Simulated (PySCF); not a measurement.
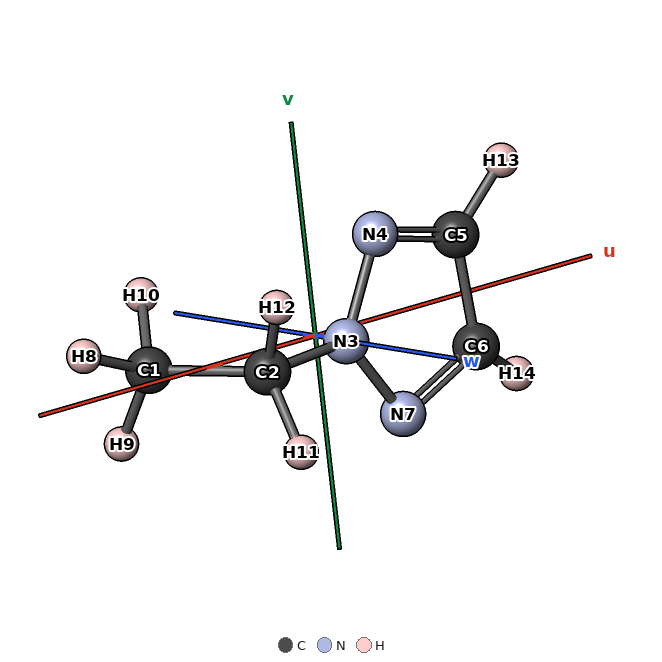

The lines u, v and w are the principal axes of the static dipole polarisability. Geometry: a distorted geometry made from a computed GFN2-xTB structure, not a minimum. Method: PBE0/def2-SVPD (PySCF 2.14.0).

> Along which axis is the molecule most polarisable, and along which least?

Most along u (close to the long direction C1···C6), least along w.

> Give the three principal values.

u 89.0, v 65.9, w 53.1 bohr³; mean 69.4, anisotropy 31.5 bohr³.

Run time: the TDDFT PBE0/def2-SVPD run behind this (14 atoms in its input) took 31 s (wall time) on one thread of Arm Neoverse V1, with a peak memory of 0.77 GiB. The host was shared with other jobs.
